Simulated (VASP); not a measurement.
**Nb: geometry relaxation (part 1 of 2)**

The run: geometry relaxation of Nb (1 atom in the cell). Method and program: Kohn-Sham DFT of a periodic cell, r2SCAN with rVV10, VASP PAW PBE potentials, recommended, no spin polarisation (VASP 6.6.1).

The structure was built on a prototype by a generator; it need not be a known phase. It belongs to a series of runs on one base structure; here: ladder = r2scan-rvv10.

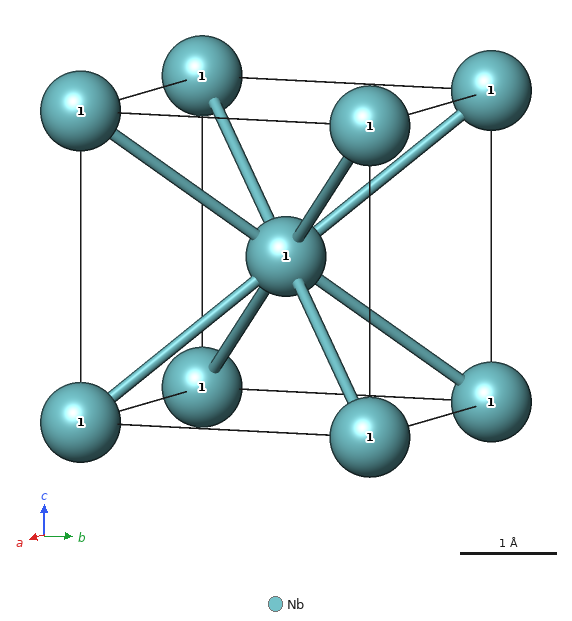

Fig. 1: The structure as given in the input (ball-and-stick view of the cell 2 times as large as that of the calculation, set on its symmetry axes, seen slightly off an axis; atoms are numbered from 1 in the order of the input). Near neighbours in the crystal (not all of them lie inside the picture): Nb has 8 Nb at 2.83 Å.

## INCAR
```
  PREC = Accurate
  ENCUT = 600
  EDIFF = 1E-6
  ISMEAR = 1
  SIGMA = 0.1
  LREAL = F
  LASPH = T
  NELM = 120
  ALGO = Normal
  ISIF = 3
  LWAVE = F
  LCHARG = F
  METAGGA = R2SCAN
  LMIXTAU = T
  LUSE_VDW = T
  IVDW_NL = 2
  BPARAM = 11.95
  CPARAM = 0.0093
  IBRION = 2
  NSW = 60
  EDIFFG = -0.005
```

## KPOINTS
```
regular mesh
0
Gamma
  18 18 18
```

## POSCAR
```
Nb
1.0
   -1.6350000000      1.6350000000      1.6350000000
    1.6350000000     -1.6350000000      1.6350000000
    1.6350000000      1.6350000000     -1.6350000000
Nb
1
Direct
    0.0000000000      0.0000000000      0.0000000000
```

Hardware: 1 thread of Intel Xeon (Sapphire Rapids), 64 GiB of memory available, shared host.

Command:
```bash
cat potpaw_PBE.64/Nb_sv/POTCAR > POTCAR
mpirun -np 1 vasp_std > vasp.out
```

## OSZICAR
```
N       E                     dE             d eps       ncg     rms          rms(c)
DAV:   1     0.113224486668E+03    0.11322E+03   -0.83446E+03  3908   0.149E+03
DAV:   2    -0.243003261119E+02   -0.13752E+03   -0.13438E+03  4148   0.492E+02
DAV:   3    -0.309766544907E+02   -0.66763E+01   -0.63618E+01  6100   0.897E+01
DAV:   4    -0.313648468684E+02   -0.38819E+00   -0.38321E+00  5558   0.187E+01
DAV:   5    -0.313843655985E+02   -0.19519E-01   -0.19503E-01  6340   0.327E+00    0.110E+01
DAV:   6    -0.238056379426E+02    0.75787E+01   -0.45010E+00  5754   0.323E+01    0.123E+00
DAV:   7    -0.248412511104E+02   -0.10356E+01   -0.34191E-01  5022   0.711E+00    0.123E+00
DAV:   8    -0.242766170762E+02    0.56463E+00   -0.56614E-01  5990   0.104E+01    0.131E+00
DAV:   9    -0.246146046544E+02   -0.33799E+00   -0.33536E-01  4420   0.626E+00    0.574E-01
DAV:  10    -0.246205982267E+02   -0.59936E-02   -0.13220E-02  5480   0.126E+00    0.154E-01
DAV:  11    -0.246215577108E+02   -0.95948E-03   -0.47340E-03  4196   0.111E+00    0.100E-01
DAV:  12    -0.246225956660E+02   -0.10380E-02   -0.22540E-03  4018   0.691E-01    0.740E-02
DAV:  13    -0.246230314155E+02   -0.43575E-03   -0.16589E-04  5232   0.186E-01    0.308E-02
DAV:  14    -0.246230133065E+02    0.18109E-04   -0.62500E-05  4738   0.113E-01    0.292E-02
DAV:  15    -0.246230417416E+02   -0.28435E-04   -0.46717E-05  6188   0.943E-02    0.154E-02
DAV:  16    -0.246230400018E+02    0.17397E-05   -0.78162E-06  6056   0.350E-02    0.575E-03
DAV:  17    -0.246230401477E+02   -0.14586E-06   -0.47077E-07  2154   0.127E-02
   1 F= -.24623040E+02 E0= -.24622921E+02  d E =-.246230E+02
       N       E                     dE             d eps       ncg     rms          rms(c)
DAV:   1    -0.251839876023E+02   -0.56095E+00   -0.20082E+01  4516   0.751E+01    0.581E+00
DAV:   2    -0.246104662012E+02    0.57352E+00   -0.16088E+00  5842   0.187E+01    0.189E+00
DAV:   3    -0.245626167013E+02    0.47849E-01   -0.52516E-01  5686   0.880E+00    0.817E-01
DAV:   4    -0.245867258828E+02   -0.24109E-01   -0.35260E-02  4272   0.260E+00    0.495E-01
DAV:   5    -0.245726923060E+02    0.14034E-01   -0.58787E-02  5276   0.286E+00    0.293E-01
DAV:   6    -0.246081568317E+02   -0.35465E-01   -0.18028E-02  4160   0.196E+00    0.150E-01
DAV:   7    -0.246098193188E+02   -0.16625E-02   -0.31345E-03  6444   0.570E-01    0.101E-01
DAV:   8    -0.246097954034E+02    0.23915E-04   -0.17768E-04  4804   0.203E-01    0.240E-02
DAV:   9    -0.246098120641E+02   -0.16661E-04   -0.44854E-05  5068   0.970E-02    0.180E-02
DAV:  10    -0.246098268229E+02   -0.14759E-04   -0.15931E-05  4052   0.652E-02    0.309E-03
DAV:  11    -0.246098241164E+02    0.27065E-05   -0.28689E-06  5028   0.174E-02    0.183E-03
DAV:  12    -0.246098277362E+02   -0.36198E-05   -0.16402E-07  2088   0.696E-03    0.133E-03
DAV:  13    -0.246098250457E+02    0.26905E-05   -0.43664E-08  2066   0.354E-03    0.202E-04
DAV:  14    -0.246098259155E+02   -0.86980E-06   -0.20891E-08  2044   0.202E-03
   2 F= -.24609826E+02 E0= -.24609632E+02  d E =0.132142E-01
       N       E                     dE             d eps       ncg     rms          rms(c)
DAV:   1    -0.248699967662E+02   -0.26017E+00   -0.83136E+00  4548   0.481E+01    0.406E+00
DAV:   2    -0.246342049757E+02    0.23579E+00   -0.57172E-01  5810   0.115E+01    0.121E+00
DAV:   3    -0.246101077871E+02    0.24097E-01   -0.20525E-01  5642   0.571E+00    0.640E-01
DAV:   4    -0.246143543235E+02   -0.42465E-02   -0.20328E-02  4226   0.194E+00    0.337E-01
DAV:   5    -0.246203196598E+02   -0.59653E-02   -0.23861E-02  5398   0.182E+00    0.189E-01
DAV:   6    -0.246239109119E+02   -0.35913E-02   -0.12832E-02  4118   0.170E+00    0.608E-02
DAV:   7    -0.246285058822E+02   -0.45950E-02   -0.40717E-03  4272   0.902E-01    0.183E-02
DAV:   8    -0.246285697115E+02   -0.63829E-04   -0.13895E-04  5566   0.140E-01    0.467E-03
DAV:   9    -0.246285840496E+02   -0.14338E-04   -0.11469E-05  4930   0.459E-02    0.453E-03
DAV:  10    -0.246285817022E+02    0.23474E-05   -0.23737E-06  3912   0.229E-02    0.123E-03
DAV:  11    -0.246285837414E+02   -0.20392E-05   -0.18902E-07  2074   0.673E-03    0.415E-04
DAV:  12    -0.246285826629E+02    0.10785E-05   -0.43261E-08  2062   0.382E-03    0.163E-04
DAV:  13    -0.246285828326E+02   -0.16967E-06   -0.22798E-08  2036   0.220E-03
   3 F= -.24628583E+02 E0= -.24628295E+02  d E =-.554268E-02
       N       E                     dE             d eps       ncg     rms          rms(c)
DAV:   1    -0.246286123514E+02   -0.29688E-04   -0.99851E-04  4570   0.529E-01    0.437E-02
DAV:   2    -0.246285814413E+02    0.30910E-04   -0.71578E-05  5802   0.127E-01    0.133E-02
DAV:   3    -0.246285814452E+02   -0.38503E-08   -0.25022E-05  5558   0.626E-02    0.650E-03
DAV:   4    -0.246285798949E+02    0.15502E-05   -0.24926E-06  3496   0.218E-02    0.377E-03
DAV:   5    -0.246285839380E+02   -0.40431E-05   -0.29655E-06  3732   0.212E-02    0.175E-03
DAV:   6    -0.246285819833E+02    0.19547E-05   -0.11820E-06  2084   0.172E-02    0.810E-04
DAV:   7    -0.246285833788E+02   -0.13955E-05   -0.26844E-07  1992   0.749E-03    0.280E-04
DAV:   8    -0.246285837387E+02   -0.35993E-06   -0.10020E-07  1992   0.505E-03
   4 F= -.24628584E+02 E0= -.24628298E+02  d E =-.554359E-02
```

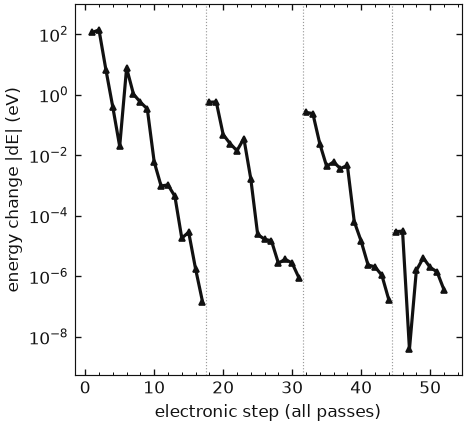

Fig. 2: Convergence of the self-consistent field: energy change |dE| against the electronic step. Each stretch between dotted lines is the SCF of one geometry step of a relaxation. The 4 ionic steps take 8 to 17 electronic steps each. The density is held fixed in the first few steps, and dE rises again when its update begins.

## Parts of OUTCAR
```
PREC = Accurate
   ENCUT = 600
   EDIFF = 1E-6
   ISMEAR = 1
   LREAL = F
   LASPH = T
   NELM = 120
   ISIF = 3
   METAGGA = R2SCAN
   IVDW_NL = 2
   BPARAM = 11.95
   IBRION = 2
   NSW = 60
   EDIFFG = -0.005

 ion  position               nearest neighbor table
   1  0.000  0.000  0.000-

  LATTYP: Found a body centered cubic cell.
 ALAT       =     3.2700000000

  Lattice vectors:

 A1 = (  -1.6350000000,   1.6350000000,   1.6350000000)
 A2 = (   1.6350000000,  -1.6350000000,   1.6350000000)
 A3 = (   1.6350000000,   1.6350000000,  -1.6350000000)

Analysis of symmetry for initial positions (statically):
=====================================================================
 Subroutine PRICEL returns:
 Original cell was already a primitive cell.

 Routine SETGRP: Setting up the symmetry group for a
 body centered cubic supercell.

 Subroutine GETGRP returns: Found 48 space group operations
 (whereof 48 operations were pure point group operations)
 out of a pool of 48 trial point group operations.

The static configuration has the point symmetry O_h .

Analysis of symmetry for dynamics (positions and initial velocities):
=====================================================================
 Subroutine PRICEL returns:
 Original cell was already a primitive cell.

 Routine SETGRP: Setting up the symmetry group for a
 body centered cubic supercell.

 Subroutine GETGRP returns: Found 48 space group operations
 (whereof 48 operations were pure point group operations)
 out of a pool of 48 trial point group operations.

The dynamic configuration has the point symmetry O_h .

 Subroutine INISYM returns: Found 48 space group operations
 (whereof 48 operations are pure point group operations),
 and found     1 'primitive' translations

----------------------------------------------------------------------------------------

                                     Primitive cell

  volume of cell :      17.4829

  direct lattice vectors                    reciprocal lattice vectors
    -1.635000000  1.635000000  1.635000000     0.000000000  0.305810398  0.305810398
     1.635000000 -1.635000000  1.635000000     0.305810398  0.000000000  0.305810398
     1.635000000  1.635000000 -1.635000000     0.305810398  0.305810398  0.000000000

  length of vectors
     2.831903070  2.831903070  2.831903070     0.432481212  0.432481212  0.432481212

  position of ions in fractional coordinates (direct lattice)
     0.000000000  0.000000000  0.000000000

  ion indices of the primitive-cell ions
   primitive index   ion index
                 1           1

----------------------------------------------------------------------------------------

 KPOINTS: regular mesh

Automatic generation of k-mesh.
 Grid dimensions read from file:
 generate k-points for:   18   18   18

 Generating k-lattice:

  Cartesian coordinates                     Fractional coordinates (reciprocal lattice)
     0.000000000  0.016989467  0.016989467     0.055555556  0.000000000  0.000000000
     0.016989467  0.000000000  0.016989467     0.000000000  0.055555556  0.000000000
     0.016989467  0.016989467  0.000000000     0.000000000  0.000000000  0.055555556

  Length of vectors
     0.024026734  0.024026734  0.024026734

  Shift w.r.t. Gamma in fractional coordinates (k-lattice)
     0.000000000  0.000000000  0.000000000

 Subroutine IBZKPT returns following result:
 ===========================================

 Found    195 irreducible k-points:

 Following reciprocal coordinates:
            Coordinates               Weight
  0.000000  0.000000  0.000000      1.000000
  0.055556  0.000000  0.000000     12.000000
  0.111111  0.000000  0.000000     12.000000
  0.166667  0.000000  0.000000     12.000000
  0.222222  0.000000  0.000000     12.000000
  0.277778  0.000000  0.000000     12.000000
  0.333333  0.000000  0.000000     12.000000
  0.388889  0.000000  0.000000     12.000000
  0.444444  0.000000  0.000000     12.000000
  0.500000  0.000000  0.000000      6.000000
  0.055556  0.055556  0.000000     24.000000
  0.111111  0.055556  0.000000     48.000000
  0.166667  0.055556 -0.000000     48.000000
  0.222222  0.055556  0.000000     48.000000
  0.277778  0.055556  0.000000     48.000000
  0.333333  0.055556 -0.000000     48.000000
  0.388889  0.055556  0.000000     48.000000
  0.444444  0.055556  0.000000     48.000000
  0.111111  0.111111  0.000000     24.000000
  0.166667  0.111111  0.000000     48.000000
  0.222222  0.111111  0.000000     48.000000
  0.277778  0.111111  0.000000     48.000000
  0.333333  0.111111 -0.000000     48.000000
  0.388889  0.111111  0.000000     48.000000
 [... further k-points ...]
   k-points           NKPTS =    195   k-points in BZ     NKDIM =    195   number of bands    NBANDS=     10
   number of dos      NEDOS =    301   number of ions     NIONS =      1
   total plane-waves  NPLWV =  13824
   dimension x,y,z NGX =    24 NGY =   24 NGZ =   24
   dimension x,y,z NGXF=    48 NGYF=   48 NGZF=   48
   ions per type =               1
   NGX,Y,Z   is equivalent  to a cutoff of  14.09, 14.09, 14.09 a.u.
   NGXF,Y,Z  is equivalent  to a cutoff of  28.18, 28.18, 28.18 a.u.
 SYSTEM =  unknown system
   PREC   = accura    normal or accurate (medium, high low for compatibility)
   ISTART =      0    job   : 0-new  1-cont  2-samecut
   ICHARG =      2    charge: 1-file 2-atom 10-const
   ISPIN  =      1    spin polarized calculation?
   LNONCOLLINEAR =      F non collinear calculations
   LSORBIT =      F    spin-orbit coupling
   LASPH  =      T    aspherical Exc in radial PAW
   ENCUT  =  600.0 eV  44.10 Ry    6.64 a.u.   5.66  5.66  5.66*2*pi/ulx,y,z
   NELM   =    120;   NELMIN=  2; NELMDL= -5     # of ELM steps
   EDIFF  = 0.1E-05   stopping-criterion for ELM
   LREAL  =      F    real-space projection
   EDIFFG = -.5E-02   stopping-criterion for IOM
   NSW    =     60    number of steps for IOM
   IBRION =      2    ionic relax: 0-MD 1-quasi-New 2-CG
   NFREE  =      1    steps in history (QN), initial steepest desc. (CG)
   ISIF   =      3    stress and relaxation
   ISYM   =      2    0-nonsym 1-usesym 2-fastsym
   POTIM  = 0.5000    time-step for ionic-motion
   TEBEG  =    0.0;   TEEND  =   0.0 temperature during run
   PSTRESS=    0.0 pullay stress
   NELECT =      13.0000    total number of electrons
   NUPDOWN=      -1.0000    fix difference up-down
   EMIN   =  10.00;   EMAX   =-10.00  energy-range for DOS
   EFERMI =   0.00;   METHOD = LEGACY
   ISMEAR =     1;   SIGMA  =   0.10  broadening in eV -4-tet -1-fermi 0-gaus
   EFERMI_NEDOS =   21; number of points for ismear=-14 and -15
   IALGO  =     38    algorithm
   IMIX   =      4    mixing-type and parameters
     AMIX     =   0.40;   BMIX     =  1.00
     AMIX_MAG =   1.60;   BMIX_MAG =  1.00
  volume/ion in A,a.u.               =      17.48       117.98
  Fermi-wavevector in a.u.,A,eV,Ry     =   1.483149  2.802746 29.929167  2.199732
  Thomas-Fermi vector in A             =   2.596847
   LORBIT       =      0    0 simple, 1 ext, 2 COOP (PROOUT), +10 PAW based schemes
   METAGGA = R2SCAN    functional components
   LHFCALC =     F    Hartree Fock is set to
   AEXX    =    0.0000 exact exchange contribution
   IVDW_NL    =     2    kernel type
   BPARAM     =11.9500
   IVDW    =     0    specifies the selected vdW correction
   LEPSILON=     F    determine dielectric tensor
   LRPA    =     F    only Hartree local field effects (RPA)
 conjugate gradient relaxation of ions
 non-spin polarized calculation
```

Cost: the VASP run behind this took 5.1 min of wall time on one MPI rank of Intel Xeon Platinum 8488C (Sapphire Rapids). The machine was shared with other jobs, which can slow a run.
